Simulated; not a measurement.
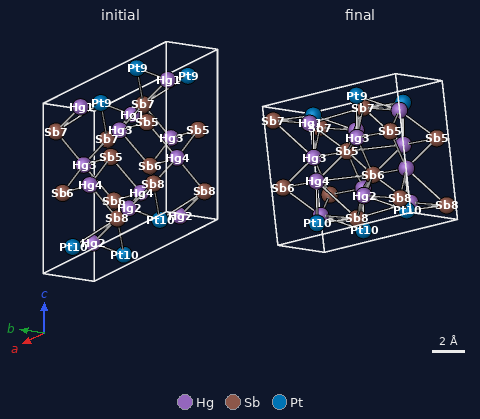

The structure of a crystal of Hg2Sb2Pt (built on the Sb2S2O-12 type type) before (left) and after (right) a relaxation, at one scale.

A ball-and-stick model of the conventional cell (2 times the calculation's cell), seen from a free direction. Lengths and directions refer to the drawn axes.

Level of theory: DFT, PBEsol, plane waves, PAW. Set-up: plane-wave cutoff 420 eV; k-point mesh 6 × 6 × 2; occupations fermi dirac; smearing width 0.03 eV; no spin polarisation; cell and atoms relaxed; force threshold 0.01 eV/Å; at most 120 steps.

### What changed between the two?

The run was cut off at its time limit before the relaxation converged, so the last structure is only a point on the way. After 19 geometry steps the energy has fallen by 1321 meV per atom. Largest force component: 13 eV/Å at the start, 0.17 eV/Å at the end. Pressure: 14.42 GPa at the start and −0.70 GPa at the end. The largest moves relative to the cell, 0.99 Å, are those of Sb7 and Sb8. Sb8 goes along [−1 0 −2]. By element the largest moves are Sb 0.99 Å, Pt 0.83 Å, Hg 0.77 Å. The volume changes by −17.6 %, with a 12.209 → 12.912 Å (+5.8 %), b 4.402 → 4.012 Å (−8.9 %), c 11.122 → 9.381 Å (−15.7 %), β 101.8° → 83.0°. Some distances before and after: Sb7–Sb8 4.719 → 2.972 Å, Hg3–Pt9 4.188 → 2.756 Å, Sb5–Sb7 4.364 → 3.066 Å, Hg1–Sb7 2.706 → 3.574 Å. New bonds form, among them: Hg1–Sb5 (3.81 → 3.01 Å), Hg2–Sb6 (3.81 → 3.01 Å), Sb5–Sb6 (3.93 → 3.12 Å), Sb5–Sb7 (4.36 → 3.07 Å). Among the angles between lasting bonds that change: Pt10–Hg2–Pt10 141.2° → 86.2°, Hg1–Pt9–Hg1 141.2° → 86.2°, Hg1–Pt9–Pt10 159.5° → 114.8°. The space group stays C2/m (No. 12). The run took 5.7 min on 4 threads of Arm Neoverse N1, on a shared host, peak memory 1.3 GiB.
